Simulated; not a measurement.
**Rb2Cr: one candidate structure**

Aim: relax Rb2Cr from this start, cadmium chloride type (R-3m, No. 166), and see where it ends.

Computed with an electronic-structure code (DFT PBE, scalar-relativistic, plane waves, PAW, unless a step's input says otherwise).

### 1 The system as given

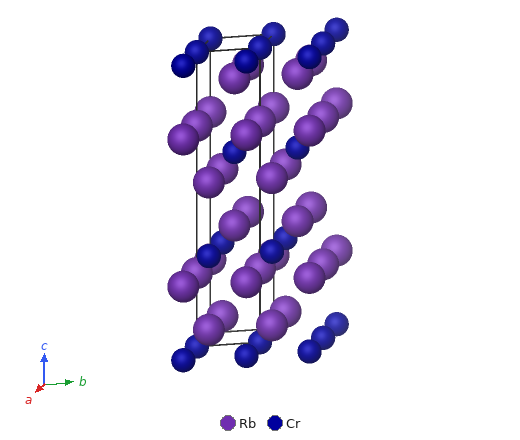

Start, viewed slightly off an axis; rubidium purple, chromium blue. 2×2×1 cells are drawn. Atoms on the faces are drawn again on the opposite ones. The cell drawn here is the conventional one.

Structure file:

```xyz
3
Lattice="2.1011 1.2131 6.3458 -2.1011 1.2131 6.3458 0.0000 -2.4261 6.3458" Properties=species:S:1:pos:R:3 pbc="T T T"
Rb    0.0000    0.0000   14.2780
Rb    0.0000    0.0000    4.7593
Cr    0.0000    0.0000    0.0000
```

### 2 A first look at the start

input.yaml reads:

```yaml
crystal:
  lattice:
    - [2.1010697658, 1.2130531949, 6.3457681735]
    - [-2.1010697658, 1.2130531949, 6.3457681735]
    - [0.0, -2.4261063898, 6.3457681735]
  atoms:
    - { symbol: Rb, position: [0.75, 0.75, 0.75] }
    - { symbol: Rb, position: [0.25, 0.25, 0.25] }
    - { symbol: Cr, position: [0.0, 0.0, 0.0], spin: 3.0 }
basis:
  ecutwfc: 420
kpoints:
  mp_grid: { grid: [6, 6, 6] }
hamiltonian:
  xc: pbe
scf:
  occupations: { method: gaussian, width: 0.1 }
  lower_state_search: "off"
output:
  forces: true
  stress: true
  eigenvalues: true
  populations: true
magnetization:
  spin_polarized: true
```

Launch:

```bash
dft run input.yaml --threads 1 --pin off --max-ram 2560MiB --backend cpu --events-out ev --progress --plain --runs-dir out
```

Log, shortened:

```text
Warning: RAYON_NUM_THREADS=1 ignored (pool sized by the plan → 1); use --threads N
[...]
Pseudopotentials: kind: paw
Pseudopotential: Rb, paw, valence charge 9, recommended cutoff 420 eV (normal), Rb.paw
Pseudopotential: Cr, paw, valence charge 14, recommended cutoff 420 eV (normal), Cr.paw
Functional definition: PBE
[...]
Crystal: 3 atoms, lattice volume = 97.041 Å³
Basis set: ecut = 420 eV, 1845 PW (Γ), FFT grids on a1−a3, a2−a3, a3, exchange–correlation on 60×60×96 points (8 copies of the dense FFT grid, shifted against one another)
Bands: 22, of which v1, the nominal top of the filled ones, is band 16 counted from 1 (15 counted from 0)
Symmetry: 12 space group operations
Space group: R-3m (ITA 166), of the structure as read, at distance tolerance 4.6e-5 Å
Magnetic group: BNS 166.97 (UNI 1327), of the structure as read, at distance tolerance 4.6e-5 Å
k-points: 32 of 216
[...]
Starting moments: Σ|m| = 3 μB on 1 of 3 sites
[...]
SCF iter   1: F=—  HF=-9907.140230 eV  |F-HF|=—  |Δ(HF+E_count)|=         —  Δρ=5.07e-2 (↑2.55e-2 ↓5.07e-2)  dr2=6.66e0  dr2_m=2.31e-1  M=4.181 μB ∫|m|=4.185 μB  β_m=0.30  ethr=3.10e-3  ⟨swp⟩=6.0  Hψ=6909  notcnv=0
[...]
spin=Collinear: Kerker preconditioning applied to the charge; magnetization (m = ρ↑ − ρ↓) channel mixes plain (no charge-response kernel on spin).
[...]
spin-set hold released at iteration 2 (the charge has settled, or the pull on large starting moments outlasts its swing): the magnetisation degrees of freedom join the quasi-Newton model from the next iteration; the mixer history was flushed
[...]
SCF iter  12: F=-9906.992537 eV  HF=-9906.992537 eV  |F-HF|=1.96e-9  |Δ(HF+E_count)|=   7.93e-8  Δρ=1.95e-6 (↑1.68e-6 ↓1.95e-6)  dr2=2.45e-8  dr2_m=5.33e-10  M=5.177 μB ∫|m|=5.213 μB  ethr=3.13e-10  ⟨swp⟩=8.6  Hψ=6932  notcnv=0
[...]
SCF converged after 12 iterations
Magnetization: 5.1768 μB (18.5884 up, 13.4116 down)
Absolute magnetization: 5.2134 μB (∫|ρ↑−ρ↓|, with the PAW one-centre terms)
Spin contamination: 0.1012 ħ² per cell (⟨S²⟩ above its minimum at these occupations)
Per-site moments (μB) at R_I (Å): [(0.08598873573480996, 1.1957371505383105), (0.0859887357348104, 1.1957371505383103), (4.235459536553673, 1.1957371505383103)]
Free energy (F): -9906.992537 eV
[...]
E sigma→0 (E₀):  -9906.983809 eV
Entropy (-TS):   -0.017456 eV (-5.819 meV/atom)
Fermi energy:    7.774002 eV
[...]
--- Forces (eV/Å), atoms counted from 1 ---
  atom   1  Rb     0.00000000     0.00000000     1.86302239
  atom   2  Rb    -0.00000000    -0.00000000    -1.86302239
  atom   3  Cr    -0.00000000     0.00000000     0.00000000
[...]
--- Stress (GPa, compression-positive) ---
       12.827495       0.000000       0.000000
        0.000000      12.827495       0.000000
        0.000000       0.000000      12.624516
  P = ⅓ Tr σ = 12.7598 GPa (127.598 kbar)
--- Band table (eV; the first three rows and the last of 64) ---
[... band rows left out ...]
[...]
--- Löwdin populations: 3 sites ---
  site symbol       q [e]    m [muB]
     0     Rb      8.7157     0.0434
     1     Rb      8.7157     0.0434
     2     Cr     14.1975     5.0101
  spilling = 0.011599 (of n_electrons = 32.000000)
```

Wall time 9.9 s (1 thread of Arm Neoverse V2, shared host); peak memory 0.41 GiB.

Site by site:

```tsv
atom	moment in the atom's sphere (μB)	Löwdin electrons
Rb1	0.09	8.72
Rb2	0.09	8.72
Cr3	4.24	14.20
```

The Löwdin counts miss 0.37 of the 32 electrons, which the atomic orbitals do not span, so they are no charges.

From the probe: pressure 12.8 GPa, largest force 1.86 eV/Å, gap on this mesh none (metal). Stress or forces are large, so a loose relaxation on a coarse mesh comes first.

### 3 Rough relaxation on the coarse mesh

input.yaml, as its differences from that of step 2:

```diff
@@ -8,3 +8,3 @@
     - { symbol: Rb, position: [0.25, 0.25, 0.25] }
-    - { symbol: Cr, position: [0.0, 0.0, 0.0], spin: 3.0 }
+    - { symbol: Cr, position: [0.0, 0.0, 0.0], spin: 4.66 }
 basis:
@@ -25 +25,6 @@
   spin_polarized: true
+relax:
+  adjacent_minimum: "off"
+  f_tol: 0.04
+  max_steps: 70
+  cell: { stress_tol: 0.4 }
```

Launch:

```bash
dft run input.yaml --threads 1 --pin off --max-ram 2560MiB --backend cpu --events-out ev --progress --plain --runs-dir out
```

Log:

```text
Warning: RAYON_NUM_THREADS=1 ignored (pool sized by the plan → 1); use --threads N
basis.fft_grid_basis auto: the FFT boxes are laid along the combinations [[1, 0, -1], [0, 1, -1], [0, 0, 1]] of the cell's own vectors, 4.202, 4.202 and 6.794 Å long. The dense box has 30×30×48 points. Along the cell's own vectors, as sized, it would have 48×48×48, 2.56 times as many. Of the 12 symmetry operations that the crystal satisfies within crystal.symmetry.tolerance (time reversal apart; of a slab, those that keep its plane) the dense box along the cell's own vectors carries 12, and the one as laid loses 8 of those. basis.fft_grid_basis: typed keeps the cell's own vectors: state it where this run's energies or levels are differenced outside the engine with another run's, or held beside a run that keeps those vectors.
Engine: dft, aarch64-unknown-linux-gnu
[... 4 set-up lines as earlier in the session ...]
  parameter kappa = 0.804
  parameter beta = 0.06672455060314922
  exchange = pbe_x(kappa = kappa, mu = beta*pi^2/3)
  correlation = pbe_c(beta = beta)
Crystal: 3 atoms, lattice volume = 97.041 Å³
Basis set: ecut = 420 eV, 1845 PW (Γ), FFT grids on a1−a3, a2−a3, a3, exchange–correlation on 60×60×96 points (8 copies of the dense FFT grid, shifted against one another)
Bands: 23, of which v1, the nominal top of the filled ones, is band 16 counted from 1 (15 counted from 0)
[... 2 set-up lines as earlier in the session ...]
Magnetic group: BNS 166.97 (UNI 1327), of the structure as read, at distance tolerance 4.6e-5 Å
k-points: 32 of 216
Non-local potential: Rb, projectors of the file, l = 0: 3, l = 1: 2, l = 2: 2
Non-local potential: Cr, projectors of the file, l = 0: 3, l = 1: 2, l = 2: 3, l = 3: 1
PAW form: soft (Blöchl's): semilocal exchange-correlation on the pseudo side does not see the compensation charge
PAW one-centre angular grid: Rb, 110 points (default); XC on 64 Gauss nodes
PAW one-centre angular grid: Cr, 590 points (default); XC on 64 Gauss nodes
Initial density: superposition of atomic densities (chi_scale 0.1, normalization cell, long waves kept (reshape's long-wave potential 0.01 eV rms))
Starting moments: Σ|m| = 4.66 μB on 1 of 3 sites
Initial wavefunctions: pseudopotential atomic-orbital guess
Functional: x = pbe(κ = 0.804, μ = 0.2195149727645171), c = pbe(β = 0.06672455060314922)
SCF iter   1: F=—  HF=-9907.413608 eV  |F-HF|=—  |Δ(HF+E_count)|=         —  Δρ=3.80e-2 (↑3.80e-2 ↓1.29e-2)  dr2=2.99e0  dr2_m=1.56e-1  M=4.999 μB ∫|m|=5.011 μB  β_m=0.30  ethr=3.10e-3  ⟨swp⟩=6.4  Hψ=7295  notcnv=0
preconditioner: auto → Kerker (q_TF=auto, 2.268 Å⁻¹)  [metal: Δε(μ)=0.029 eV  Ē_g=10.229 eV  σ=0.100 eV  W_gap=0.16  n_scr=22 (ndim 8)  ℏωp=16.9 eV  f_vac=0.000  D(μ)=3.01/eV (n_scr^D=22)]
spin=Collinear: Kerker preconditioning applied to the charge; magnetization (m = ρ↑ − ρ↓) channel mixes plain (no charge-response kernel on spin).
SCF iter   2: F=—  HF=-9906.987413 eV  |F-HF|=—  |Δ(HF+E_count)|=   4.26e-1  Δρ=7.37e-3 (↑7.37e-3 ↓6.41e-3)  dr2=1.39e-1  dr2_m=1.60e-2  M=5.079 μB ∫|m|=5.094 μB  β_m=0.30  ethr=3.10e-3  ⟨swp⟩=2.8  Hψ=3140  notcnv=0  defer=75
Mixer restart at iter 2: flushing history
spin-set hold released at iteration 2 (the charge has settled, or the pull on large starting moments outlasts its swing): the magnetisation degrees of freedom join the quasi-Newton model from the next iteration; the mixer history was flushed
SCF iter   3: F=—  HF=-9906.984813 eV  |F-HF|=—  |Δ(HF+E_count)|=   2.60e-3  Δρ=5.98e-3 (↑5.98e-3 ↓4.74e-3)  dr2=8.81e-2  dr2_m=1.12e-2  M=5.090 μB ∫|m|=5.109 μB  β_m=0.65  ethr=4.35e-4  ⟨swp⟩=2.0  Hψ=1775  notcnv=0  defer=75
SCF iter   4: F=—  HF=-9906.995872 eV  |F-HF|=—  |Δ(HF+E_count)|=   1.11e-2  Δρ=2.05e-3 (↑2.05e-3 ↓1.46e-3)  dr2=2.22e-2  dr2_m=3.51e-4  M=5.149 μB ∫|m|=5.177 μB  β_m=0.63  ethr=2.75e-4  ⟨swp⟩=2.5  Hψ=2708  notcnv=0  defer=75
SCF iter   5: F=—  HF=-9906.994509 eV  |F-HF|=—  |Δ(HF+E_count)|=   1.36e-3  Δρ=2.12e-3 (↑2.12e-3 ↓8.94e-4)  dr2=1.91e-2  dr2_m=5.43e-4  M=5.144 μB ∫|m|=5.177 μB  β_m=0.60  ethr=6.93e-5  ⟨swp⟩=2.0  Hψ=2341  notcnv=0  defer=75
SCF iter   6: F=—  HF=-9906.992631 eV  |F-HF|=—  |Δ(HF+E_count)|=   1.88e-3  Δρ=3.55e-4 (↑3.55e-4 ↓3.32e-4)  dr2=2.12e-3  dr2_m=2.21e-5  M=5.164 μB ∫|m|=5.198 μB  β_m=0.80  ethr=5.96e-5  ⟨swp⟩=1.8  Hψ=1595  notcnv=0  defer=75
SCF iter   7: F=—  HF=-9906.992504 eV  |F-HF|=—  |Δ(HF+E_count)|=   1.27e-4  Δρ=8.83e-5 (↑8.83e-5 ↓8.23e-5)  dr2=6.63e-5  dr2_m=1.30e-6  M=5.175 μB ∫|m|=5.211 μB  β_m=0.90  ethr=6.61e-6  ⟨swp⟩=2.1  Hψ=1793  notcnv=0  defer=75
SCF iter   8: F=—  HF=-9906.992526 eV  |F-HF|=—  |Δ(HF+E_count)|=   2.16e-5  Δρ=4.45e-5 (↑3.11e-5 ↓4.45e-5)  dr2=7.96e-6  dr2_m=3.64e-7  M=5.177 μB ∫|m|=5.213 μB  β_m=0.95  ethr=2.07e-7  ⟨swp⟩=2.4  Hψ=2045  notcnv=0  defer=75
SCF iter   9: F=—  HF=-9906.992536 eV  |F-HF|=—  |Δ(HF+E_count)|=   1.03e-5  Δρ=1.62e-5 (↑7.35e-6 ↓1.62e-5)  dr2=9.52e-7  dr2_m=4.17e-8  M=5.177 μB ∫|m|=5.214 μB  β_m=0.98  ethr=2.49e-8  ⟨swp⟩=2.0  Hψ=2063  notcnv=0  defer=75
SCF iter  10: F=—  HF=-9906.992537 eV  |F-HF|=—  |Δ(HF+E_count)|=   7.43e-7  Δρ=5.55e-6 (↑5.55e-6 ↓5.25e-6)  dr2=1.59e-7  dr2_m=2.45e-9  M=5.177 μB ∫|m|=5.214 μB  β_m=0.99  ethr=2.98e-9  ⟨swp⟩=2.0  Hψ=2059  notcnv=0  defer=75
SCF iter  11: F=-9906.992537 eV  HF=-9906.992537 eV  |F-HF|=1.04e-9  |Δ(HF+E_count)|=   3.00e-8  Δρ=1.62e-6 (↑1.62e-6 ↓1.57e-6)  dr2=1.09e-8  dr2_m=6.49e-10  M=5.177 μB ∫|m|=5.214 μB  ethr=3.13e-10  ⟨swp⟩=8.2  Hψ=6796  notcnv=0
SCF 1 converged in 11 iterations: F = -9906.992537 eV  dr2 = 1.09e-8
relax step   1: F+E_penalty+E_count = -9906.99253668 eV  Δ(F+E_penalty+E_count) = +0.000e0 eV  max|allowed force component| = 1.863e0 eV/Å  Δτ_max = 0.0000 Å  P = +12.760 GPa  Ω = 97.041 Å³  (11 SCF iters, dr2 threshold 1.00e-7 eV, accepted)
[... from here on, the SCF cycles and remarks between the steps are left out ...]
relax step   2: F+E_penalty+E_count = -9908.25091810 eV  Δ(F+E_penalty+E_count) = -1.258e0 eV  max|allowed force component| = 7.311e-1 eV/Å  Δτ_max = 0.1901 Å  P = +7.796 GPa  Ω = 108.888 Å³  energy of the carried Pulay correction = -6.305e-4 eV  (9 SCF iters, dr2 threshold 3.00e-7 eV, accepted)
relax step   3: F+E_penalty+E_count = -9908.84619498 eV  Δ(F+E_penalty+E_count) = -5.953e-1 eV  max|allowed force component| = 1.809e-1 eV/Å  Δτ_max = 0.0768 Å  P = +4.247 GPa  Ω = 123.097 Å³  energy of the carried Pulay correction = -1.298e-3 eV  (8 SCF iters, dr2 threshold 3.00e-7 eV, accepted)
relax step   4: F+E_penalty+E_count = -9909.15623028 eV  Δ(F+E_penalty+E_count) = -3.100e-1 eV  max|allowed force component| = 1.685e-2 eV/Å  Δτ_max = 0.0042 Å  P = +1.612 GPa  Ω = 140.393 Å³  energy of the carried Pulay correction = -2.005e-3 eV  (9 SCF iters, dr2 threshold 3.00e-7 eV, accepted)
relax step   5: F+E_penalty+E_count = -9909.22248308 eV  Δ(F+E_penalty+E_count) = -6.625e-2 eV  max|allowed force component| = 3.139e-2 eV/Å  Δτ_max = 0.0393 Å  P = -0.181 GPa  Ω = 154.959 Å³  energy of the carried Pulay correction = -2.526e-3 eV  (8 SCF iters, dr2 threshold 3.00e-7 eV, accepted)
relax step   6: F+E_penalty+E_count = -9909.39413055 eV  Δ(F+E_penalty+E_count) = -1.716e-1 eV  max|allowed force component| = 3.026e-2 eV/Å  Δτ_max = 0.0000 Å  P = +1.421 GPa  Ω = 154.959 Å³  stress off target by 1.44e0 GPa  SCF on the basis re-selected at this cell (its energy is not comparable with the rows above)  (8 SCF iters)
relax step   7: F+E_penalty+E_count = -9909.48900427 eV  Δ(F+E_penalty+E_count) = -9.487e-2 eV  max|allowed force component| = 2.056e-2 eV/Å  Δτ_max = 0.0463 Å  P = +0.813 GPa  Ω = 168.413 Å³  energy of the carried Pulay correction = -8.488e-4 eV  (8 SCF iters, dr2 threshold 3.00e-7 eV, accepted)
relax step   8: F+E_penalty+E_count = -9909.54868119 eV  Δ(F+E_penalty+E_count) = -5.968e-2 eV  max|allowed force component| = 4.878e-3 eV/Å  Δτ_max = 0.0812 Å  P = +0.171 GPa  Ω = 188.469 Å³  energy of the carried Pulay correction = -2.327e-3 eV  (8 SCF iters, dr2 threshold 3.00e-7 eV, accepted)
relax step   9: F+E_penalty+E_count = -9909.55533176 eV  Δ(F+E_penalty+E_count) = -6.651e-3 eV  max|allowed force component| = 4.583e-3 eV/Å  Δτ_max = 0.0000 Å  P = +0.249 GPa  Ω = 188.469 Å³  stress off target by 2.73e-1 GPa  SCF on the basis re-selected at this cell (its energy is not comparable with the rows above)  (8 SCF iters)
basis re-selected at this cell: Δ(F+E_penalty+E_count) = -6.651e-3 eV, ΔP = +0.078 GPa vs the last step (what re-selecting the basis moved, of the pressure what is left beyond the Pulay correction that the steps carried, after the strain that the cell walked since its last selection, with what the two solves' SCF thresholds leave and, on support functions, any second-order correction that the steps lacked; it is no measure of the basis error at this ecutwfc). The dense FFT grid was sized anew with the basis: this SCF ran on 36×36×60 points, the steps before it on 36×36×54, so part of this shift can come from that change (see relax.cell in the input reference). This SCF's stress stands 2.73e-1 GPa from its target on what of the cell is left free (relax.cell.stress_tol is 4.00e-1 GPa) and its largest allowed force component is 4.58e-3 eV/Å (relax.f_tol is 4.00e-2 eV/Å): within both
SCF converged after 8 iterations
Magnetization: 5.4374 μB (18.7187 up, 13.2813 down)
Absolute magnetization: 5.4374 μB (∫|ρ↑−ρ↓|, with the PAW one-centre terms)
Spin contamination: 0.0325 ħ² per cell (⟨S²⟩ above its minimum at these occupations)
Per-site moments (μB) at R_I (Å): [(0.04451617550808363, 1.5223229525052155), (0.044516175508083435, 1.5223229525052138), (4.752268195429217, 1.5223229525052138)]
Free energy (F): -9909.555332 eV
Harris-Foulkes:  -9909.555332 eV  (|F-HF|=6.55e-11)
Internal energy: -9909.544968 eV  (E = F + TS)
E sigma→0 (E₀):  -9909.550150 eV
Entropy (-TS):   -0.010364 eV (-3.455 meV/atom)
Fermi energy:    2.873371 eV
--- Per-component energies (eV) ---
  E_band       = -570.314950
  E_kinetic    = 724.626121
  E_local      = -4108.454490  (includes V_loc(G=0)·N_el)
  E_nonlocal   = 437.425419
  E_hartree    = 1573.691094
  E_xc         = -394.582396
  E_vxc        = -443.557463  (∫ρ·V_xc dr)
  E_paw        = -6440.279132  (= ΣΔE_a)
  E_vpaw       = -327.737653  (= ΣTr[D̂ρ^β])
  E_aug_tail   = 0.000367  (compensation charges beyond the density's cutoff)
  E_ewald      = -1701.971950
  E_smearing   = -0.010364  (= −TS)
  E_closure    = -0.000000  (closes the sum)
  Σ components = -9909.555332   (vs F -9909.555332, Δ=0.00e0)
--- Forces (eV/Å), atoms counted from 1 ---
  atom   1  Rb     0.00000000    -0.00000000     0.00458287
  atom   2  Rb    -0.00000000     0.00000000    -0.00458287
  atom   3  Cr     0.00000000     0.00000000     0.00000000
  max |Σ_I F_I| component: 8.67e-19 eV/Å
--- Stress (GPa, compression-positive) ---
        0.273007      -0.000000      -0.000000
       -0.000000       0.273007       0.000000
       -0.000000       0.000000       0.201480
  P = ⅓ Tr σ = 0.2492 GPa (2.492 kbar)
--- Band table (eV; the first three rows and the last of 64) ---
  k-point 0 ↑: bands = ["-69.3405", "-40.7655", "-40.7655", "-40.7604", "-25.5521", "-25.5458", "-9.7403", "-9.6399", "-9.6399", "-9.6164", "-9.6144", "-9.6144", "-0.2004", "1.7437", "1.7895", "1.7895", "1.8490", "1.8490", "2.6998", "3.2960", "5.1293", "5.1293", "6.5388"]
  k-point 1 ↑: bands = ["-69.3405", "-40.7655", "-40.7655", "-40.7603", "-25.5513", "-25.5459", "-9.7301", "-9.6525", "-9.6421", "-9.6300", "-9.6213", "-9.6185", "0.0196", "1.7588", "1.7872", "1.8160", "1.8173", "1.8609", "2.8756", "3.3924", "4.5736", "5.1104", "5.9721"]
  k-point 2 ↑: bands = ["-69.3405", "-40.7655", "-40.7655", "-40.7603", "-25.5495", "-25.5463", "-9.7058", "-9.6763", "-9.6595", "-9.6462", "-9.6375", "-9.6269", "0.5851", "1.7190", "1.7942", "1.8462", "1.8599", "1.9111", "3.0242", "3.4705", "4.1140", "4.9975", "5.0781"]
  k-point 31 ↓: bands = ["-65.1188", "-36.5958", "-36.5958", "-36.5923", "-25.5318", "-25.5286", "-9.6753", "-9.6416", "-9.6146", "-9.6146", "-9.6041", "-9.6041", "1.1005", "1.7621", "4.4593", "4.9925", "4.9925", "5.0756", "5.0756", "5.7440", "6.1030", "6.1030", "6.6498"]
--- Relaxed structure (7 steps of the walk, 7 accepted, 2 SCFs on fresh bases) ---
  F+E_penalty+E_count = -9909.55533176 eV   max|allowed force component| = 4.583e-3 eV/Å   (the final SCF, on the basis selected at the relaxed cell)
  cell:  # Å, volume = 188.4691 Å³
    - [2.6419196967477823, 1.525313048094706, 7.7948942589046295]
    - [-2.6419196967477814, 1.525313048094706, 7.7948942589046295]
    - [3.9518565581763837e-16, -3.050626096189412, 7.7948942589046295]
  atoms:
    - { symbol: Rb, position: [0.7554792427900475, 0.7554792427900473, 0.7554792427900474] }
    - { symbol: Rb, position: [0.2445207572099528, 0.24452075720995278, 0.24452075720995278] }
    - { symbol: Cr, position: [-1.214964351778405e-19, -1.2149643517784112e-19, -1.2149643517784066e-19] }
--- Löwdin populations: 3 sites ---
  site symbol       q [e]    m [muB]
     0     Rb      8.7966     0.1011
     1     Rb      8.7966     0.1011
     2     Cr     14.2736     5.1521
  spilling = 0.004159 (of n_electrons = 32.000000)
```

Run time: 91 s. Hardware: 1 thread of Arm Neoverse V2, shared host; peak memory 0.55 GiB.

Step by step:

| step | E - E(step 1) (eV/cell) | largest force component (eV/Å) | pressure (GPa) | volume (Å³) |
| --- | --- | --- | --- | --- |
| 1 | 0.0000 | 1.8630 | 12.76 | 97.04 |
| 2 | -1.2584 | 0.7311 | 7.80 | 108.89 |
| 3 | -1.8537 | 0.1809 | 4.25 | 123.10 |
| 4 | -2.1637 | 0.0169 | 1.61 | 140.39 |
| 5 | -2.2299 | 0.0314 | -0.18 | 154.96 |
| 6 | -2.4016 | 0.0303 | 1.42 | 154.96 |
| 7 | -2.4965 | 0.0206 | 0.81 | 168.41 |
| 8 | -2.5561 | 0.0049 | 0.17 | 188.47 |
| 9 | -2.5628 | 0.0046 | 0.25 | 188.47 |

Step 1 is the start. Steps 6, 9 each repeat the geometry before them on a plane-wave basis chosen anew, so the energy can jump there without any move.

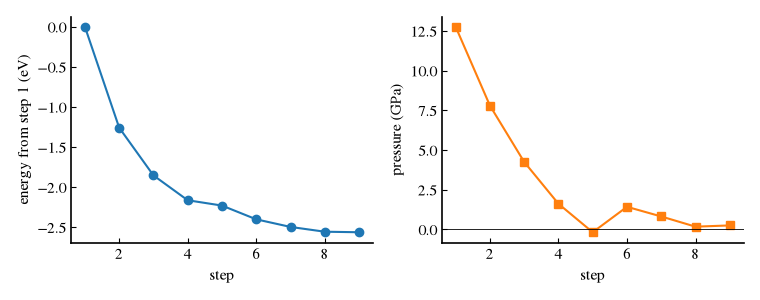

Energy and pressure along the relaxation.

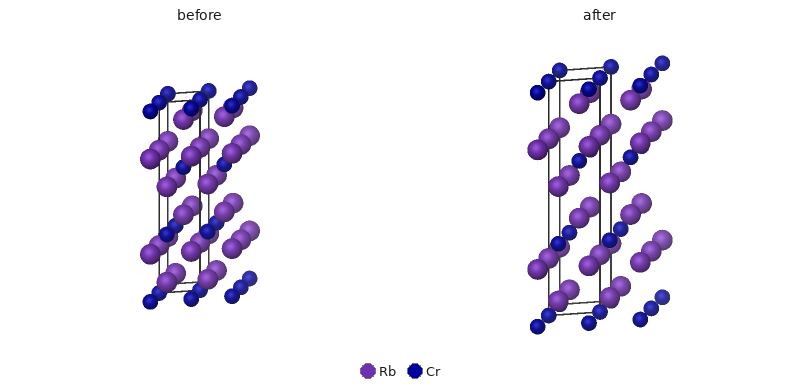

The structure before (left) and after (right) the relaxation, drawn at the same scale.

Lengths and angles in the start's conventional setting:

|  | before | after | change |
| --- | --- | --- | --- |
| a (Å) | 4.202 | 5.284 | +25.7 % |
| b (Å) | 4.202 | 5.284 | +25.7 % |
| c (Å) | 19.037 | 23.385 | +22.8 % |
| volume (Å³/atom) | 32.35 | 62.82 | +94.2 % |
| shortest distance (Å) | 2.899 | 3.690 | +27.3 % |
| space group (0.01 Å) | R-3m | R-3m | same |

The run keeps the 12 symmetry operations of the start, so it could not have lowered the symmetry.

Per atom:

```tsv
atom	moment in the atom's sphere (μB)	Löwdin electrons
Rb1	0.04	8.80
Rb2	0.04	8.80
Cr3	4.75	14.27
```

[end of part 1 of 2]
